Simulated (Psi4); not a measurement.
BH₂ClO: single-point calculation

BH₂ClO, computed with MP2/6-31G*, RHF (Psi4 1.11).

The geometry comes from this level: PBE0-D4/def2-TZVP.

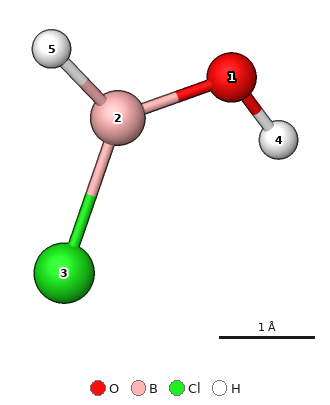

The structure (ball-and-stick view, seen at a tilt; atoms are numbered from 1 in the order of the input). Bond lengths as drawn: B–Cl 1.77 Å, B–H 1.19 Å, B–O 1.34 Å and H–O 0.96 Å.

### Input (run.py)
```python
import psi4

psi4.set_memory('1600 MB')
psi4.set_num_threads(1)
psi4.set_output_file('bclh2o.out', False)

mol = psi4.geometry("""
0 1
O     -0.863300    -0.618600    -0.002900
B      0.379000    -0.137200     0.137900
Cl     0.788600     1.496000    -0.395300
H     -1.477700     0.001200    -0.409700
H      1.223300    -0.815100     0.628600
units angstrom
symmetry c1
""")

psi4.set_options({
    'basis': '6-31G*',
    'reference': 'rhf',
    'puream': True,
    'scf_type': 'df',
    'num_frozen_docc': 7,
    'df_basis_scf': 'def2-universal-jfit',
})

E, wfn = psi4.energy("mp2", molecule=mol, return_wfn=True)
print('E =', round(E, 9))
```

Launched with:
```bash
python run.py
```

### What the program printed
```
Psi4 1.11 release

   => Loading Basis Set <=

    Name: 6-31G*
    Role: ORBITAL
    Keyword: BASIS

         ---------------------------------------------------------
                                   SCF
                              RHF Reference
                        1 Threads,   1525 MiB Core
         ---------------------------------------------------------

  ==> Geometry <==

    Molecular point group: c1
    Full point group: C1

    Geometry (in Angstrom), charge = 0, multiplicity = 1:

       Center              X                  Y                   Z               Mass
    ------------   -----------------  -----------------  -----------------  -----------------
         O           -1.139663751671    -1.245088578482     0.186676789348    15.994914619570
         B            0.102636248329    -0.763688578482     0.327476789348    11.009305360000
         CL           0.512236248329     0.869511421518    -0.205723210652    34.968852682000
         H           -1.754063751671    -0.625288578482    -0.220123210652     1.007825032230
         H            0.946936248329    -1.441588578482     0.818176789348     1.007825032230

  Running in c1 symmetry.

  Rotational constants: A =      1.82669  B =      0.18957  C =      0.17174 [cm^-1]
  Rotational constants: A =  54762.70332  B =   5683.07069  C =   5148.75223 [MHz]
  Nuclear repulsion =   84.721670096920292

  Charge       = 0
  Multiplicity = 1
  Electrons    = 32
  Nalpha       = 16
  Nbeta        = 16

  ==> Algorithm <==

  SCF Algorithm Type is DF.
  DIIS enabled.
  MOM disabled.
  Fractional occupation disabled.
  Guess Type is SAD.
  Energy threshold   = 1.00e-08
  Density threshold  = 1.00e-08
  Integral threshold = 1.00e-12

  ==> Primary Basis <==

  Basis Set: 6-31G*
    Blend: 6-31G*
    Number of shells: 24
    Number of basis functions: 50
    Number of Cartesian functions: 53
    Spherical Harmonics?: true
    Max angular momentum: 2

   => Loading Basis Set <=

    Name: DEF2-UNIVERSAL-JFIT
    Role: JKFIT
    Keyword: DF_BASIS_SCF

  ==> Integral Setup <==

  DFHelper Memory: AOs need 0.004 GiB; user supplied 1.118 GiB.
  SCF_SUBTYPE=INCORE selected. In-core MEM_DF algorithm will be used.
  Using in-core AOs.

  ==> MemDFJK: Density-Fitted J/K Matrices <==

    J tasked:                   Yes
    K tasked:                   Yes
    wK tasked:                   No
    Memory [MiB]:              1144
    Algorithm:                 Core
    Schwarz Cutoff:           1E-12
    Mask sparsity (%):       0.4000
    Fitting Condition:        1E-10

   => Auxiliary Basis Set <=

  Basis Set: DEF2-UNIVERSAL-JFIT
    Blend: DEF2-UNIVERSAL-JFIT
    Number of shells: 57
    Number of basis functions: 171
    Number of Cartesian functions: 209
    Spherical Harmonics?: true
    Max angular momentum: 4

  Minimum eigenvalue in the overlap matrix is 1.2881986506E-02.
  Reciprocal condition number of the overlap matrix is 3.1252892022E-03.
    Using symmetric orthogonalization.

  ==> Pre-Iterations <==

  SCF Guess: Superposition of Atomic Densities via on-the-fly atomic UHF (no occupation information).

   -------------------------
    Irrep   Nso     Nmo
   -------------------------
     A         50      50
   -------------------------
    Total      50      50
   -------------------------

  ==> Iterations <==

                           Total Energy        Delta E     RMS |[F,P]|

   @DF-RHF iter SAD:  -557.61447802851819   -5.57614e+02   0.00000e+00
   @DF-RHF iter   1:  -558.18186064074814   -5.67383e-01   7.49051e-03 DIIS/ADIIS
   @DF-RHF iter   2:  -558.22517964070141   -4.33190e-02   4.51351e-03 DIIS/ADIIS
   @DF-RHF iter   3:  -558.24350025835190   -1.83206e-02   5.79918e-04 DIIS/ADIIS
   @DF-RHF iter   4:  -558.24413556707475   -6.35309e-04   1.31536e-04 DIIS/ADIIS
   @DF-RHF iter   5:  -558.24418432478728   -4.87577e-05   3.70333e-05 DIIS
   @DF-RHF iter   6:  -558.24418949031281   -5.16553e-06   1.25330e-05 DIIS
   @DF-RHF iter   7:  -558.24419006305584   -5.72743e-07   2.64874e-06 DIIS
   @DF-RHF iter   8:  -558.24419008857012   -2.55143e-08   4.67862e-07 DIIS
   @DF-RHF iter   9:  -558.24419008917391   -6.03791e-10   1.19183e-07 DIIS
   @DF-RHF iter  10:  -558.24419008921495   -4.10409e-11   2.98187e-08 DIIS
   @DF-RHF iter  11:  -558.24419008921791   -2.95586e-12   8.43306e-09 DIIS
  Energy and wave function converged.

  ==> Post-Iterations <==

    Orbital Energies [Eh]
    ---------------------

    Doubly Occupied:

       1A   -104.669606     2A    -20.604759     3A    -10.256343
       4A     -7.680102     5A     -7.666193     6A     -7.648027
       7A     -7.641890     8A     -1.400482     9A     -1.109615
      10A     -0.790372    11A     -0.656721    12A     -0.619998
      13A     -0.572818    14A     -0.508675    15A     -0.471351
      16A     -0.457588

    Virtual:

      17A      0.142615    18A      0.213515    19A      0.264158
      20A      0.346223    21A      0.371172    22A      0.530999
      23A      0.596807    24A      0.602679    25A      0.629842
      26A      0.663417    27A      0.678602    28A      0.819020
      29A      0.857893    30A      1.002456    31A      1.041845
      32A      1.126730    33A      1.127826    34A      1.144064
      35A      1.220317    36A      1.245777    37A      1.279706
      38A      1.346466    39A      1.485648    40A      1.500355
      41A      1.630165    42A      1.803433    43A      1.865482
      44A      2.017180    45A      2.074278    46A      2.171803
      47A      2.562191    48A      2.591379    49A      2.845780
      50A      3.151891

    Final Occupation by Irrep:
              A
    DOCC [    16 ]
    NA   [    16 ]
    NB   [    16 ]

  @DF-RHF Final Energy:  -558.24419008921791

   => Energetics <=

    Nuclear Repulsion Energy =             84.7216700969202918
    One-Electron Energy =                -940.4226374302922977
    Two-Electron Energy =                 297.4567772441540683
    Total Energy =                       -558.2441900892179092

Computation Completed

Properties will be evaluated at   0.000000,   0.000000,   0.000000 [a0]

Properties computed using the SCF density matrix

 Multipole Moments:

 ------------------------------------------------------------------------------------
     Multipole            Electronic (a.u.)      Nuclear  (a.u.)        Total (a.u.)
 ------------------------------------------------------------------------------------

 L = 1.  Multiply by 2.5417464519 to convert [e a0] to [Debye]
 Dipole X            :          0.9003298           -1.3289311           -0.4286013
 Dipole Y            :          2.0219424           -2.0113007            0.0106417
 Dipole Z            :         -0.5555492            0.4375798           -0.1179694
 Magnitude           :                                                    0.4446674

 ------------------------------------------------------------------------------------

	total time  =          1 seconds =       0.02 minutes

  //>>>>>>>>>>>>>>>>>>>>>>>>>>>>>>>>>>>//
  //               DFMP2               //
  //<<<<<<<<<<<<<<<<<<<<<<<<<<<<<<<<<<<//

   => Loading Basis Set <=

    Name: (6-31G* AUX)
    Role: RIFIT
    Keyword: DF_BASIS_MP2

	 --------------------------------------------------------
	                          DF-MP2
	      2nd-Order Density-Fitted Moller-Plesset Theory
	              RMP2 Wavefunction,   1 Threads

	 --------------------------------------------------------

   => Auxiliary Basis Set <=

  Basis Set: (6-31G* AUX)
    Blend: CC-PVDZ-RI
    Number of shells: 72
    Number of basis functions: 216
    Number of Cartesian functions: 252
    Spherical Harmonics?: true
    Max angular momentum: 3

	 --------------------------------------------------------
	                 NBF =    50, NAUX =   216
	 --------------------------------------------------------
	   CLASS    FOCC     OCC    AOCC    AVIR     VIR    FVIR
	   PAIRS       7      16       9      34      34       0
	 --------------------------------------------------------

	-----------------------------------------------------------
	 ==================> DF-MP2 Energies <====================
	-----------------------------------------------------------
	 Reference Energy          =    -558.2441900892179092 [Eh]
	 Singles Energy            =      -0.0000000000000000 [Eh]
	 Same-Spin Energy          =      -0.1001397828295194 [Eh]
	 Opposite-Spin Energy      =      -0.2800957936777518 [Eh]
	 Correlation Energy        =      -0.3802355765072712 [Eh]
	 Total Energy              =    -558.6244256657251981 [Eh]
	-----------------------------------------------------------
	 ================> DF-SCS-MP2 Energies <==================
	-----------------------------------------------------------
	 SCS Same-Spin Scale       =       0.3333333333333333 [-]
	 SCS Opposite-Spin Scale   =       1.2000000000000000 [-]
	 SCS Same-Spin Energy      =      -0.0333799276098398 [Eh]
	 SCS Opposite-Spin Energy  =      -0.3361149524133022 [Eh]
	 SCS Correlation Energy    =      -0.3694948800231420 [Eh]
	 SCS Total Energy          =    -558.6136849692410351 [Eh]
	-----------------------------------------------------------

	total time  =          0 seconds =       0.00 minutes
```

### Standard output
```
E = -558.624425666
```

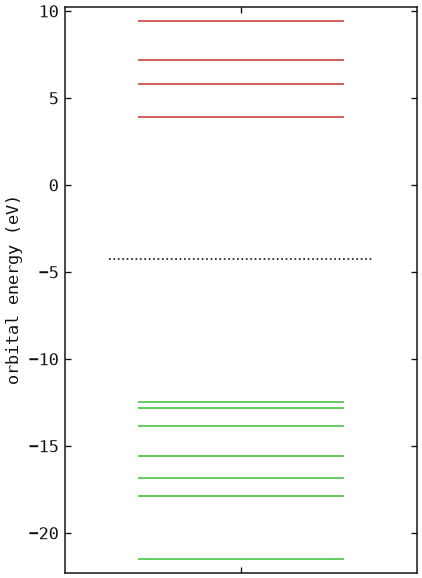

Orbital energies near the frontier (SCF reference); the dotted line parts filled from empty levels, and levels within 0.02 eV of each other stand side by side. Highest filled −12.45 eV, lowest empty 3.88 eV, 16.33 eV apart.

### Results in brief

```json
{"quantity": "outcome", "value": "converged"}
{"quantity": "total energy", "value": "−558.624426 hartree"}
{"quantity": "SCF energy", "value": "−558.244190 hartree"}
{"quantity": "MP2 energy", "value": "−558.624426 hartree"}
{"quantity": "correlation energy", "value": "−0.380236 hartree"}
{"quantity": "basis functions", "value": "50"}
{"quantity": "HOMO of the SCF reference", "value": "−12.45 eV"}
{"quantity": "LUMO of the SCF reference", "value": "3.88 eV"}
{"quantity": "hardware", "value": "1 thread of Intel Xeon @ 2.50GHz (Skylake/Cascade Lake), 16 GiB of memory available, shared host"}
{"quantity": "wall time", "value": "2.2 s"}
{"quantity": "peak memory", "value": "0.19 GiB"}
```

These settings are looser than, or depart from, a standard set-up, so the numbers are not reference values for this system. The record of the run, not the program, notes: Coulomb fitting set used for exchange.
